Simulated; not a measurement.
# Distances in amorphous HgS

Amorphous HgS at 7.35 g/cm³. 60 atoms were held at 2500 K as a melt, then quenched to 300 K at 5 K/ps, with the Stillinger–Weber potential of Zhou and co-workers (2013), and the energy was minimised. The density was set from the start. g(r) compares the number of pairs at each distance with that of a uniform spread of atoms, here smoothed by 0.05 Å.

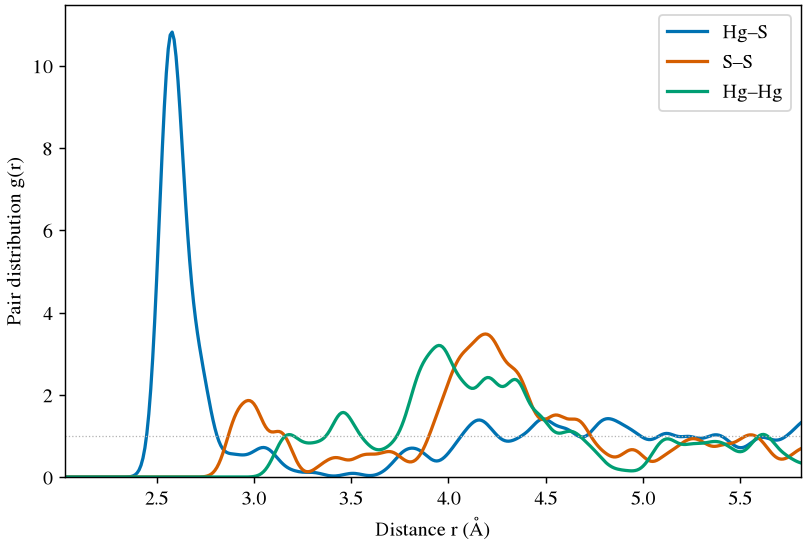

g(r) of Hg–S peaks at 2.6 Å. Counted to 3.4 Å, a Hg atom has 3.7 S neighbours on average. Beyond 5.8 Å, half the width of the box, the cell's own copies would show.

Values given without a source come from calculations.

The run (SCF, PBE, HgS, 60 atoms, k-mesh 1×1×1, cutoff 420 eV) took 18 s on 4 threads of Arm Neoverse V1, shared host.
